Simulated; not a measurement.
LiHBrCl: single-point calculation

System: LiHBrCl.
Method: r2SCAN0/aug-cc-pVDZ, RKS.

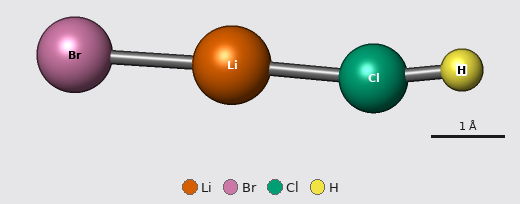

Figure 1. The structure (ball-and-stick view, seen at a tilt). Sticks mark near contacts. Bond lengths as drawn: Br–Li 2.22 Å, Cl–H 1.26 Å and Cl–Li 2.00 Å.

### Input
```yaml
crystal:
  periodic: [false, false, false]
  atoms:
    - {symbol: Li, position_ang: [0.258900, 0.819600, -0.108340]}
    - {symbol: Br, position_ang: [0.979270, 2.910340, -0.328470]}
    - {symbol: Cl, position_ang: [-0.336610, -1.083430, 0.033300]}
    - {symbol: H, position_ang: [-0.762480, -2.227510, 0.354440]}
basis:
  gaussian:
    orbitals: aug-cc-pVDZ
hamiltonian:
  xc: {name: r2SCAN0}
```

Run on 1 thread of Intel Xeon @ 2.70GHz, 189 GiB of memory available, shared host.

Launched with:
```bash
dft run molecule.yaml --threads 1 --pin off --max-ram 2610MiB --events-out events.jsonl --progress --plain --runs-dir runs
```

### The program's output
```
Functional definition: r2SCAN0
  name "r2SCAN0"
  parameter a = 0.25
  parameter k0 = 0.174
  parameter k1 = 0.065
  parameter a1 = 4.9479
  exchange = (1 - a)*r2scan_x(k0 = k0, k1 = k1, a1 = a1) + a*exact_x
  correlation = r2scan_c
944 factors; integrals over basis functions are off by at most 3.7e-4 eV
mean field evaluation 1: about -82788.7137 eV, gradient 1.8e1 eV
mean field evaluation 2: about -82789.1190 eV, gradient 1.6e1 eV
mean field evaluation 4: about -82789.8070 eV, gradient 8.0e-1 eV
mean field evaluation 8: about -82789.8418 eV, gradient 2.3e-2 eV
mean field -82789.84176928 eV, -3042.4705680507 hartree, gradient 1.4e-5 eV, S^2 0.000000; 0 other end points of the search recorded, 0 dependent functions left out
reference -82789.84179756 eV, -3042.4705690901 hartree; 28, 28 occupied and 67, 67 virtual orbitals, 944 factors
Total energy: -82789.84179756 eV, -3042.4705690901 hartree
```

### Summary

| quantity | value |
| --- | --- |
| outcome | converged |
| total energy | −3042.470569 hartree |
| basis functions | 95 |
| SCF solution under orbital rotations | stable |
| wall time | 5.1 s |
| peak memory | 0.22 GiB |
